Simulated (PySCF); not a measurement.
# C₂H₉GaS₃Si, a complex of two parts: NMR shifts and interaction energy, part 4 of 4

PySCF 2.14.0. Atoms count from 0, parts from 1. The steps go on from the part before.

## (13) Interaction energy: PBE0-D3(BJ)/def2-SVP, 1500 fs

What the job is given:

```
{"job": {"kind": "inter", "xc": "PBE0", "basis": "def2-SVP", "disp": "d3bj"}, "charge": 0, "multiplicity": 1, "parts": [{"atoms": "0-12", "charge": 0, "multiplicity": 1}, {"atoms": "13-15", "charge": 0, "multiplicity": 1}]}
C      0.025691     1.131043     2.593827
Si    -0.834378     1.531697     0.937369
C     -2.239747     0.284357     0.665268
S     -1.686596    -1.290857    -0.040537
Ga    -0.310127    -0.402017    -1.608090
S      0.630047     1.445948    -0.599209
H     -0.645608     1.283998     3.444161
H      0.935978     1.739137     2.697012
H      0.294660     0.061900     2.659051
H     -1.491337     2.859079     0.922370
H     -2.680595    -0.024838     1.588410
H     -3.080059     0.753459     0.123124
H     -0.520152    -0.397702    -3.113291
S      2.020969    -1.595415    -1.841793
H      2.330133    -0.348326    -2.271909
H      2.445985    -1.220413    -0.617236
```

With the program's defaults for keys left out, this is: PBE0-D3(BJ)/def2-SVP interaction energy, counterpoise and uncorrected, gas phase.

The log of the run:

```text
part 1, own basis, geometry of the cluster
coarse grid: 54128 points
cycle   1  E = -3089.7812379165  dE = -7.239e-02  |g| = 6.184e-01  |ddm| = 3.748e+00
cycle   2  E = -3089.7138987503  dE =  6.734e-02  |g| = 8.434e-01  |ddm| = 1.529e+00
cycle   3  E = -3089.8637739153  dE = -1.499e-01  |g| = 6.112e-02  |ddm| = 9.391e-01
cycle   4  E = -3089.8647858890  dE = -1.012e-03  |g| = 2.331e-02  |ddm| = 1.117e-01
cycle   5  E = -3089.8649471972  dE = -1.613e-04  |g| = 5.698e-03  |ddm| = 3.313e-02
cycle   6  E = -3089.8649561395  dE = -8.942e-06  |g| = 1.357e-03  |ddm| = 7.144e-03
final grid: 108728 points
cycle   7  E = -3089.8649411113  dE =  3.058e-07  |g| = 1.798e-03  |ddm| = 4.166e-03
cycle   8  E = -3089.8649401990  dE =  9.123e-07  |g| = 2.555e-03  |ddm| = 4.630e-03
cycle   9  E = -3089.8649420416  dE = -1.843e-06  |g| = 1.607e-04  |ddm| = 2.700e-03
cycle  10  E = -3089.8649420478  dE = -6.278e-09  |g| = 1.873e-05  |ddm| = 2.050e-04
cycle  11  E = -3089.8649420479  dE = -9.686e-11  |g| = 6.488e-06  |ddm| = 3.387e-05
converged SCF energy = -3089.8649420479

part 2, own basis, geometry of the cluster
coarse grid: 2864 points
cycle   1  E = -399.0747613967  dE = -1.007e-01  |g| = 1.664e-01  |ddm| = 1.380e+00
cycle   2  E = -399.0781012804  dE = -3.340e-03  |g| = 1.489e-01  |ddm| = 4.569e-01
cycle   3  E = -399.0850076597  dE = -6.906e-03  |g| = 3.650e-03  |ddm| = 2.148e-01
cycle   4  E = -399.0850111242  dE = -3.465e-06  |g| = 4.989e-04  |ddm| = 3.656e-03
final grid: 22496 points
cycle   5  E = -399.1198229790  dE = -4.250e-06  |g| = 2.762e-03  |ddm| = 1.417e-02
cycle   6  E = -399.1198236358  dE = -6.568e-07  |g| = 2.283e-03  |ddm| = 7.327e-03
cycle   7  E = -399.1198251547  dE = -1.519e-06  |g| = 8.460e-05  |ddm| = 3.356e-03
cycle   8  E = -399.1198251572  dE = -2.456e-09  |g| = 1.294e-05  |ddm| = 1.045e-04
cycle   9  E = -399.1198251572  dE = -5.406e-11  |g| = 1.003e-06  |ddm| = 1.271e-05
converged SCF energy = -399.1198251572

part 1, own basis, relaxed alone: E = -3089.8840629986 (as before)

part 2, own basis, relaxed alone: E = -399.1198285415 (as before)

cluster
final grid: 131224 points
cycle   1  E = -3489.0042780582  dE = -3.250e-02  |g| = 9.736e-02  |ddm| = 8.293e-01
cycle   2  E = -3489.0052480024  dE = -9.699e-04  |g| = 8.479e-02  |ddm| = 2.836e-01
cycle   3  E = -3489.0076474303  dE = -2.399e-03  |g| = 1.799e-02  |ddm| = 1.353e-01
cycle   4  E = -3489.0077204972  dE = -7.307e-05  |g| = 4.320e-03  |ddm| = 2.390e-02
cycle   5  E = -3489.0077236830  dE = -3.186e-06  |g| = 1.453e-03  |ddm| = 6.099e-03
cycle   6  E = -3489.0077242640  dE = -5.810e-07  |g| = 2.253e-04  |ddm| = 2.025e-03
cycle   7  E = -3489.0077242768  dE = -1.277e-08  |g| = 1.167e-04  |ddm| = 4.145e-04
cycle   8  E = -3489.0077242806  dE = -3.828e-09  |g| = 1.767e-05  |ddm| = 1.437e-04
cycle   9  E = -3489.0077242807  dE = -9.641e-11  |g| = 5.797e-06  |ddm| = 3.399e-05
converged SCF energy = -3489.0077242807

part 1 in the basis of the cluster
final grid: 131224 points
cycle   1  E = -3089.8661304275  dE = -1.191e-03  |g| = 2.969e-03  |ddm| = 2.624e-01
cycle   2  E = -3089.8661350270  dE = -4.600e-06  |g| = 2.182e-03  |ddm| = 1.714e-02
cycle   3  E = -3089.8661365013  dE = -1.474e-06  |g| = 9.635e-04  |ddm| = 4.720e-03
cycle   4  E = -3089.8661367520  dE = -2.506e-07  |g| = 3.462e-04  |ddm| = 1.294e-03
cycle   5  E = -3089.8661367675  dE = -1.552e-08  |g| = 1.755e-05  |ddm| = 2.625e-04
cycle   6  E = -3089.8661367676  dE = -1.019e-10  |g| = 8.834e-06  |ddm| = 3.761e-05
converged SCF energy = -3089.8661367676

part 2 in the basis of the cluster
final grid: 131224 points
cycle   1  E = -399.1235631165  dE = -3.761e-03  |g| = 1.289e-02  |ddm| = 4.053e-01
cycle   2  E = -399.1236246448  dE = -6.153e-05  |g| = 8.936e-03  |ddm| = 4.633e-02
cycle   3  E = -399.1236495869  dE = -2.494e-05  |g| = 1.457e-03  |ddm| = 1.646e-02
cycle   4  E = -399.1236504095  dE = -8.227e-07  |g| = 1.616e-04  |ddm| = 3.287e-03
cycle   5  E = -399.1236504185  dE = -8.920e-09  |g| = 1.696e-05  |ddm| = 2.297e-04
cycle   6  E = -399.1236504186  dE = -1.314e-10  |g| = 2.771e-06  |ddm| = 3.603e-05
converged SCF energy = -399.1236504186

Interaction energy (kcal/mol)
  counterpoise      -13.903
  uncorrected       -17.070
  dispersion part    -2.647
  deformation        12.084
  binding            -1.819

Decomposition of the uncorrected value (kcal/mol)
  electrostatic     -28.013
  Pauli              36.148
  orbital           -22.557
  dispersion         -2.647

Charge of each part in the cluster: -0.138 0.138
```

Run time: 47 s. Hardware: 1 thread of Intel Xeon Platinum 8488C, shared host; peak memory 0.78 GiB.

Counterpoise interaction energy: -13.90 kcal/mol.

## (14) Run by run: NMR shifts

Shifts (ppm) of some atoms, chosen among heavy atoms and hydrogens apart, with basis size and wall time:

| frame | C2 | H15 | H8 | Si1 | S13 | S3 | S5 | functions | time |
| --- | --- | --- | --- | --- | --- | --- | --- | --- | --- |
| 375 fs | 26.2 | 3.13 | 1.94 | 18.1 | -115 | -121 | -212 | 216 | 67 s |
| 600 fs | 21.6 | 2.44 | 0.87 | 7.9 | -107 | -168 | -234 | 216 | 44 s |
| 825 fs | 19.9 | 1.39 | 0.19 | 22.2 | -131 | -99 | -202 | 216 | 43 s |
| 1050 fs | 23.0 | 1.70 | 0.47 | 22.7 | -136 | -107 | -207 | 216 | 43 s |
| 1275 fs | 20.0 | 2.94 | 1.35 | 11.8 | -138 | -121 | -212 | 216 | 42 s |
| 1500 fs | 16.9 | 3.01 | 0.95 | 9.0 | -113 | -156 | -232 | 216 | 45 s |

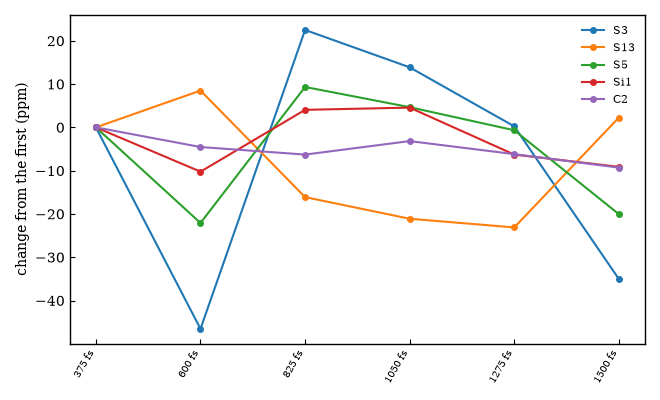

How five of the tabulated atoms move from run to run.

## (15) Comparing the runs

Energies in kcal/mol, with wall time:

| run | counterpoise | BSSE | electrostatic | Pauli | orbital | dispersion | time |
| --- | --- | --- | --- | --- | --- | --- | --- |
| PBE0-D3(BJ)/def2-SVP, 375 fs | -12.83 | 3.11 | -23.61 | 28.68 | -18.11 | -2.91 | 58 s |
| PBE0-D3(BJ)/def2-SVP, 600 fs | -10.74 | 3.33 | -26.70 | 35.09 | -19.29 | -3.16 | 47 s |
| PBE0-D3(BJ)/def2-SVP, 825 fs | -8.73 | 2.87 | -20.17 | 26.78 | -15.52 | -2.70 | 45 s |
| PBE0-D3(BJ)/def2-SVP, 1050 fs | -7.88 | 3.00 | -17.43 | 23.30 | -14.00 | -2.74 | 47 s |
| PBE0-D3(BJ)/def2-SVP, 1275 fs | -11.94 | 2.90 | -18.90 | 22.38 | -15.82 | -2.49 | 49 s |
| PBE0-D3(BJ)/def2-SVP, 1500 fs | -13.90 | 3.17 | -28.01 | 36.15 | -22.56 | -2.65 | 47 s |

## (16) What came out

The summary covers parts 1 to 4.

| quantity | value |
| --- | --- |
| $^{13}$C shifts against TMS (PBE0/pcSseg-1, 375 fs) | 26.2, 5.6 ppm |
| $^{1}$H shifts against TMS (PBE0/pcSseg-1, 375 fs) | 6.02, 5.97, 3.13, 2.80, 1.94, 1.89, 1.77, -0.10, -0.28 ppm |
| $^{29}$Si shifts against TMS (PBE0/pcSseg-1, 375 fs) | 18.1 ppm |
| $^{33}$S shifts against CS2 (PBE0/pcSseg-1, 375 fs) | -115, -121, -212 ppm |
| shieldings of Ga (PBE0/pcSseg-1, 375 fs) | Ga4 1329.6 ppm |
| interaction energy, counterpoise (PBE0-D3(BJ)/def2-SVP, 375 fs) | -12.83 kcal/mol |
| superposition error | 3.11 kcal/mol |
| binding energy (with deformation) | -3.88 kcal/mol |
| range of the shift of S3 | -168 to -99 ppm |
| range of the interaction energy over the runs of this table | -13.90 to -7.88 kcal/mol |

Shifts at one fixed geometry are not the observed spectrum, which averages over the motion. In the first frame run (375 fs): Shielding is most anisotropic at Ga4 (span 263 ppm, paramagnetic term -1310 ppm). The attractive terms split as electrostatic 53 %, orbital 41 %, dispersion 7 %, against 28.68 kcal/mol of Pauli repulsion. The terms sum to the uncorrected energy, so the orbital term holds the superposition error. The superposition error is 24 % of the corrected value, so this basis is small for the task. The geometry is that of tight binding, not a minimum at this level, so the binding values are rough. A part with a negative deformation was relaxed at another level. Among the atoms with a shift in every run: In ppm, S3 moves most: its shift spreads over 69 ppm, from -168 (600 fs) to -99 (825 fs). The interaction energy runs from -13.90 (PBE0-D3(BJ)/def2-SVP, 1500 fs) to -7.88 kcal/mol (PBE0-D3(BJ)/def2-SVP, 1050 fs); the frames are unrelaxed snapshots, so the spread is that of the geometry. Tight-binding geometries are rough for metal atoms; that holds for every run here that uses one unrelaxed. Spin-orbit coupling is left out, which matters for shieldings and couplings at and beside the heavy atoms.
